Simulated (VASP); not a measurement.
# How biaxial strain in the (001) plane changes GaSb (F-43m)

Strain engineering needs slopes: what does biaxial strain in the (001) plane do to the lattice and the band edges of GaSb?

Calculated with VASP 6.6.1; PBEsol; plane waves and PAW (Ga_d, Sb), in the first sound run; inputs show where later runs differ.

## 1. The structure

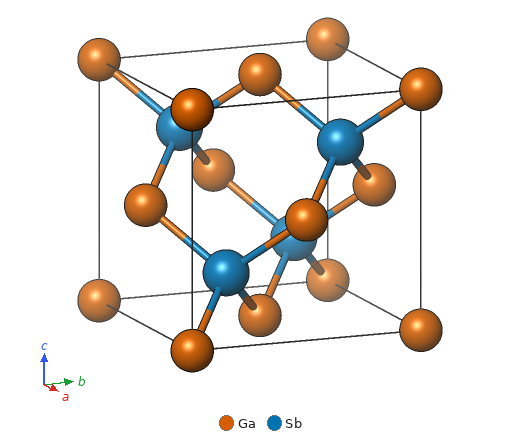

The cell as given, slightly off an axis (gallium orange, antimony blue). This picture shows the conventional cell, with its axes. Bonds to atoms that aren't drawn are left out. Some periodic images of atoms are drawn too.

## 2. Relax the crystal, PBEsol

The series starts from the cell that this level prefers, so that zero strain is near zero stress.

Level: PBEsol; plane waves and PAW (Ga_d, Sb).

Contents of INCAR:

```
SYSTEM = GaSb
PREC = Accurate
ENCUT = 450
EDIFF = 1E-07
NELM = 120
ISMEAR = 0
SIGMA = 0.02
LREAL = .FALSE.
ALGO = Normal
GGA = PS
NBANDS = 15
LASPH = .TRUE.
LORBIT = 11
LWAVE = .FALSE.
LCHARG = .FALSE.
KPAR = 24
IBRION = 2
NSW = 40
ISIF = 3
EDIFFG = -0.005
POTIM = 0.4
```

Contents of POSCAR:

```
GaSb
1.0
    0.0000000000      3.0480000000      3.0480000000
    3.0480000000      0.0000000000      3.0480000000
    3.0480000000      3.0480000000      0.0000000000
Ga Sb
1 1
Direct
    0.0000000000      0.0000000000      0.0000000000
    0.2500000000      0.2500000000      0.2500000000
```

Contents of KPOINTS:

```
Automatic mesh
0
Gamma
9 9 9
0 0 0
```

Potentials, in the order of the species: Ga_d and Sb (PBE family, release 64).

Command:

```console
$ mpirun -np 24 vasp_std
```

The log of the run:

```text
[banner, memory and clock lines left out]
running   24 mpi-ranks, on    1 nodes
[...]
|                                                                             |
|           W    W    AA    RRRRR   N    N  II  N    N   GGGG   !!!           |
|           W    W   A  A   R    R  NN   N  II  NN   N  G    G  !!!           |
|           W    W  A    A  R    R  N N  N  II  N N  N  G       !!!           |
|           W WW W  AAAAAA  RRRRR   N  N N  II  N  N N  G  GGG   !            |
|           WW  WW  A    A  R   R   N   NN  II  N   NN  G    G                |
|           W    W  A    A  R    R  N    N  II  N    N   GGGG   !!!           |
|                                                                             |
|     For optimal performance we recommend to set                             |
|       NCORE = 2 up to number-of-cores-per-socket                            |
|     NCORE specifies how many cores store one orbital (NPAR=cpu/NCORE).      |
|     This setting can greatly improve the performance of VASP for DFT.       |
[...]
DAV:  13    -0.815028012922E+01    0.19880E-07   -0.42436E-08   910   0.145E-03
   1 F= -.81502801E+01 E0= -.81502785E+01  d E =-.815028E+01
[...]
N       E                     dE             d eps       ncg     rms          rms(c)
DAV:   1    -0.816106315648E+01   -0.10783E-01   -0.13185E-01  1316   0.603E+00    0.575E-01
DAV:   2    -0.815304126660E+01    0.80219E-02   -0.14385E-02  1295   0.220E+00    0.264E-01
DAV:   3    -0.815105582190E+01    0.19854E-02   -0.21951E-03  1330   0.753E-01    0.596E-02
DAV:   4    -0.815084330738E+01    0.21251E-03   -0.23662E-04  1220   0.204E-01    0.201E-02
DAV:   5    -0.815082408216E+01    0.19225E-04   -0.14867E-05  1317   0.457E-02    0.562E-03
DAV:   6    -0.815082352635E+01    0.55581E-06   -0.22602E-06  1323   0.248E-02    0.246E-03
DAV:   7    -0.815082362923E+01   -0.10288E-06   -0.24118E-07  1134   0.556E-03    0.107E-03
DAV:   8    -0.815082367724E+01   -0.48009E-07   -0.26030E-08   721   0.125E-03
   2 F= -.81508237E+01 E0= -.81508002E+01  d E =-.543548E-03
 trial-energy change:   -0.000544  1 .order   -0.000568   -0.001140    0.000003
 step:   0.9969(harm=  0.9973)  dis= 0.00000  next Energy=    -8.150824 (dE=-0.544E-03)
 reached required accuracy - stopping structural energy minimisation
```

The job ended after 7.4 s (24 MPI ranks of Intel Xeon 6975P-C (Granite Rapids), shared host; peak memory 4.6 GiB).

The logs omit lines about the potential files and the build; timing stands in the text.

Parts of OUTCAR (step 2):

```text
  Total       -0.0003827     -0.0003827     -0.0003827      0.0000000      0.0000000      0.0000000
  in kB       -0.0107379     -0.0107379     -0.0107379      0.0000000      0.0000000      0.0000000
  external PRESSURE =      -0.0107379 kB  Pullay stress =       0.0000000 kB

 POSITION                                       TOTAL-FORCE (eV/Angst)
 -----------------------------------------------------------------------------------
      6.11251      3.05625      3.05625        -0.000000     -0.000000     -0.000000
      1.52813      1.52813      1.52813         0.000000      0.000000      0.000000
 -----------------------------------------------------------------------------------
    total drift:                                0.000000      0.000000      0.000000

  FREE ENERGIE OF THE ION-ELECTRON SYSTEM (eV)
  ---------------------------------------------------
  free  energy   TOTEN  =        -8.1508236772 eV

  energy  without entropy=       -8.1507766538  energy(sigma->0) =       -8.15080017

 reached required accuracy - stopping structural energy minimisation

[... 3 further parts left out ...]
[key lines of the parts left out:]
E-fermi :   4.7709
```

Read from the output:

- energy(sigma→0) of the program: -8.1508 eV
- stress, compression positive: xx, yy, zz 0.00, 0.00, 0.00 GPa
- volume: 57.095 Å³
- ionic steps: 2

## 3. Strain along the normal, PBEsol

One member in full: the plane is strained by 0.5 %, and the strain along the normal is moved by secant steps until the normal stress is under 0.012 GPa or five steps are spent; the atoms relax at each step.

This step took 2 runs, each at a new trial strain with the atoms of the one before; the last is shown.

Level: PBEsol; plane waves and PAW (Ga_d, Sb); cell typed or built by script.

Changes to INCAR since step 2:

```diff
@@ -15,7 +15,7 @@
 LCHARG = .FALSE.
-KPAR = 24
-IBRION = 2
-NSW = 40
-ISIF = 3
-EDIFFG = -0.005
-POTIM = 0.4
+KPAR = 6
+IBRION = 1
+NSW = 25
+ISIF = 2
+EDIFFG = -0.004
+POTIM = 0.3
```

Contents of POSCAR:

```
GaSb
1.0
    0.0000000000      3.0715338530      3.0422960830
    3.0715338530      0.0000000000      3.0422960830
    3.0715338530      3.0715338530      0.0000000000
Ga Sb
1 1
Direct
    0.0000000000      0.0000000000      0.0000000000
    0.2500000000      0.2500000000      0.2500000000
```

KPOINTS is that of step 2.

Command:

```console
$ mpirun -np 6 vasp_std
```

The log of the run:

```text
[banner, memory and clock lines left out]
running    6 mpi-ranks, on    1 nodes
[...]
[... a notice as in an earlier step ...]

 [... a notice as in an earlier step ...]

 LDA part: xc-table for (Slater+PW92), standard interpolation
 POSCAR, INCAR and KPOINTS ok, starting setup
[...]
entering main loop
       N       E                     dE             d eps       ncg     rms          rms(c)
DAV:   1     0.746452270048E+02    0.74645E+02   -0.80154E+03  2274   0.136E+03
DAV:   2    -0.258537385112E+01   -0.77231E+02   -0.74695E+02  2621   0.280E+02
DAV:   3    -0.815363033740E+01   -0.55683E+01   -0.55547E+01  2691   0.640E+01
DAV:   4    -0.824736865070E+01   -0.93738E-01   -0.93726E-01  2737   0.939E+00
[...]
DAV:  11    -0.815048327765E+01   -0.94887E-05   -0.11981E-05  2488   0.246E-02    0.389E-03
DAV:  12    -0.815048347613E+01   -0.19848E-06   -0.52545E-07  3041   0.715E-03    0.723E-04
DAV:  13    -0.815048346952E+01    0.66102E-08   -0.35884E-08  1979   0.134E-03
   1 F= -.81504835E+01 E0= -.81504799E+01  d E =-.815048E+01
 BRION: g(F)=  0.431E-46 g(S)=  0.000E+00
 reached required accuracy - stopping structural energy minimisation
```

The job ended after 11 s (6 MPI ranks; peak memory 1.2 GiB).

From OUTCAR (step 3):

```text
  Total       -0.1375598     -0.1375598     -0.0023468      0.0000000     -0.0000000      0.0000000
  in kB       -3.8393692     -3.8393692     -0.0655001      0.0000000     -0.0000000      0.0000000
  external PRESSURE =      -2.5814129 kB  Pullay stress =       0.0000000 kB

 POSITION                                       TOTAL-FORCE (eV/Angst)
 -----------------------------------------------------------------------------------
      0.00000      0.00000      0.00000        -0.000000      0.000000     -0.000000
      1.53577      1.53577      1.52115         0.000000      0.000000      0.000000
 -----------------------------------------------------------------------------------
    total drift:                                0.000000      0.000000     -0.000000

  FREE ENERGIE OF THE ION-ELECTRON SYSTEM (eV)
  ---------------------------------------------------
  free  energy   TOTEN  =        -8.1504834695 eV

  energy  without entropy=       -8.1504762322  energy(sigma->0) =       -8.15047985

[... 1 part as in an earlier step ...]

[... 3 further parts left out ...]
[key lines of the parts left out:]
E-fermi :   4.7148
```

Read from the output:

| Quantity | Value |
| --- | --- |
| energy(sigma→0) of the program | -8.1505 eV |
| stress, compression positive | xx, yy, zz -0.38, -0.38, -0.01 GPa |
| ionic steps | 1 |

## 4. Band edges, HSE06 with spin-orbit coupling

Short lines in KPOINTS_OPT sample the zone centre along and across the axis, for masses, and the other valleys.

Level: HSE06, spin-orbit coupling; plane waves and PAW (Ga_d, Sb); cell typed or built by script.

Contents of INCAR:

```
SYSTEM = GaSb
PREC = Accurate
ENCUT = 450
EDIFF = 1E-06
NELM = 100
ISMEAR = 0
SIGMA = 0.02
LREAL = .FALSE.
ALGO = Normal
LHFCALC = .TRUE.
AEXX = 0.25
GGA = PE
HFSCREEN = 0.2
LASPH = .TRUE.
LNONCOLLINEAR = .TRUE.
MAGMOM = 0 0 0 0 0 0
NBANDS = 28
GGA_COMPAT = .FALSE.
LSORBIT = .TRUE.
PRECFOCK = Fast
LWAVE = .FALSE.
LCHARG = .FALSE.
KPAR = 6
```

POSCAR is that of step 3.

Contents of KPOINTS:

```
Automatic mesh
0
Gamma
4 4 4
0 0 0
```

Contents of KPOINTS_OPT:

```
Line mode
6
Line-mode
Reciprocal
  0.00000000   0.00000000   0.00000000
  0.02420982   0.02420982   0.00000000

  0.00000000   0.00000000   0.00000000
  0.00000000  -0.02444249  -0.02444249

  0.31000000   0.31000000   0.00000000
  0.50000000   0.50000000   0.00000000

  0.00000000   0.31000000   0.31000000
  0.00000000   0.50000000   0.50000000

  0.45000000   0.45000000   0.45000000
  0.50000000   0.50000000   0.50000000

  0.45000000   0.00000000   0.00000000
  0.50000000   0.00000000   0.00000000

  0.42500000   0.42500000   0.00000000
  0.42500000   0.44944249   0.02444249

  0.50000000   0.50000000   0.50000000
  0.48271655   0.51728345   0.50000000
```

Command:

```console
$ mpirun -np 6 vasp_ncl
```

The log of the run:

```text
[banner, memory and clock lines left out]
running    6 mpi-ranks, on    1 nodes
[...]
[... a notice as in an earlier step ...]

 LDA part: xc-table for (Slater+PW92), standard interpolation
 found WAVECAR, reading the header
 POSCAR, INCAR and KPOINTS ok, starting setup
[...]
reading WAVECAR
 the WAVECAR file was read successfully
 initial charge from wavefunction
 entering main loop
       N       E                     dE             d eps       ncg     rms          rms(c)
DAV:   1    -0.886375919631E+01   -0.88638E+01   -0.24550E+00  1260   0.189E+01    0.186E+01
DAV:   2    -0.887369625067E+01   -0.99371E-02   -0.10220E-01  1160   0.405E+00    0.122E+01
DAV:   3    -0.887105931342E+01    0.26369E-02   -0.10836E-02  1260   0.142E+00    0.758E+00
DAV:   4    -0.887031763985E+01    0.74167E-03   -0.13987E-03  1112   0.425E-01    0.457E+00
[...]
DAV:  13    -0.887018543028E+01   -0.21151E-05   -0.95468E-08   524   0.304E-03    0.425E-02
DAV:  14    -0.887018690219E+01   -0.14719E-05   -0.52931E-08   508   0.233E-03    0.249E-02
DAV:  15    -0.887018767772E+01   -0.77553E-06   -0.30891E-08   496   0.178E-03
   1 F= -.88701877E+01 E0= -.88701877E+01  d E =-.110841E-18  mag=    -0.0000     0.0000     0.0000
 Start KPOINTS_OPT (optional k-point list driver)
k-point batch [1-16\48]
       N       E                     dE             ncg
DAV:   1     0.278843809728E+03   -0.13572E+04      920
DAV:   2    -0.173302452153E+04   -0.20119E+04      980
DAV:   3    -0.200444367026E+04   -0.27142E+03     1072
DAV:   4    -0.202137034373E+04   -0.16927E+02     1052
DAV:   5    -0.202191761249E+04   -0.54727E+00     1144
DAV:   6    -0.202193422919E+04   -0.16617E-01     1304
DAV:   7    -0.202193447280E+04   -0.24361E-03     1164
DAV:   8    -0.202193447826E+04   -0.54652E-05     1000
DAV:   9    -0.202193447852E+04   -0.25568E-06      612
[...]
k-point batch [33-48\48]
       N       E                     dE             ncg
DAV:   1     0.701461070988E+02   -0.75406E+04      960
DAV:   2    -0.195809913102E+04   -0.20282E+04      976
DAV:   3    -0.220701042776E+04   -0.24891E+03     1024
DAV:   4    -0.221614891873E+04   -0.91385E+01     1036
DAV:   5    -0.221639945086E+04   -0.25053E+00     1280
DAV:   6    -0.221640921218E+04   -0.97613E-02     1344
DAV:   7    -0.221640938012E+04   -0.16794E-03     1288
DAV:   8    -0.221640938365E+04   -0.35336E-05     1040
DAV:   9    -0.221640938382E+04   -0.17472E-06      728
```

The job ended after 16 min (6 MPI ranks; peak memory 2.5 GiB).

Parts of OUTCAR (step 4):

```text
  LATTYP: Found a body centered tetragonal cell.
 ALAT       =     4.3438048322
 C/A-ratio  =     1.4007517375

 Subroutine GETGRP returns: Found  8 space group operations
 (whereof  8 operations were pure point group operations)

The static configuration has the point symmetry D_2d.

 Found     16 irreducible k-points:

   k-points           NKPTS =     16   k-points in BZ     NKDIM =     64   number of bands    NBANDS=     28

   dimension x,y,z NGX =    30 NGY =   30 NGZ =   30
   dimension x,y,z NGXF=    60 NGYF=   60 NGZF=   60

   ENCUT  =  450.0 eV  33.07 Ry    5.75 a.u.   7.48  7.48  7.51*2*pi/ulx,y,z

   NELECT =      18.0000    total number of electrons

  exchange ACFDT corr.  =         0.00000000  see jH, gK, PRB 81, 115126

 E-fermi :   4.8045

 k-point     1 :       0.0000    0.0000    0.0000
  band No.  band energies     occupation
    ...
     14       3.9711      1.00000
     15       4.6455      1.00000
     16       4.6455      1.00000
     17       4.6862      1.00000
     18       4.6862      1.00000
     19       5.3381      0.00000
     20       5.3381      0.00000
     21       7.8139      0.00000
     22       7.8139      0.00000
     23       8.0125      0.00000
    ...

 k-point     2 :       0.2500    0.0000    0.0000
  band No.  band energies     occupation
    ...
     14       0.2008      1.00000
     15       3.4861      1.00000
     16       3.4875      1.00000
     17       3.9067      1.00000
     18       3.9073      1.00000
     19       5.9869      0.00000
     20       5.9874      0.00000
     21       8.7815      0.00000
     22       8.7838      0.00000
     23       8.9270      0.00000
    ...

 POSITION                                       TOTAL-FORCE (eV/Angst)
 -----------------------------------------------------------------------------------
      0.00000      0.00000      0.00000        -0.000000     -0.000000     -0.000000
      1.53577      1.53577      1.52115         0.000000      0.000000      0.000000
 -----------------------------------------------------------------------------------
    total drift:                               -0.000006     -0.000027     -0.000005

  FREE ENERGIE OF THE ION-ELECTRON SYSTEM (eV)
  ---------------------------------------------------
  free  energy   TOTEN  =        -8.8701876777 eV

  energy  without entropy=       -8.8701876777  energy(sigma->0) =       -8.87018768

 Spin-Orbit-Coupling matrix elements
 Ion:    1  E_soc:     -0.0103110
 Ion:    2  E_soc:     -0.1142566

[... 1 part as in an earlier step ...]

[... 7 further parts left out ...]
```

This run gave:

| Quantity | Value |
| --- | --- |
| energy(sigma→0) of the program | -8.8702 eV |

[end of part 1 of 2]

[Lines on the potential files, build, host, timing and source positions are cut from VASP's logs without a mark.]

[Logs are printed without paths, hosts, clocks, repeated set-up lines and the standing remarks that a program may print on its own settings, such as how far it seeks lower states.]

[Hosts, paths, dates, database ids (printed as entryN), source tags and the programs' standing remarks are cut or masked in the printed files.]

[In band tables of VASP the shares of atoms and orbitals are scaled to a sum of 1 inside the atoms' spheres.]
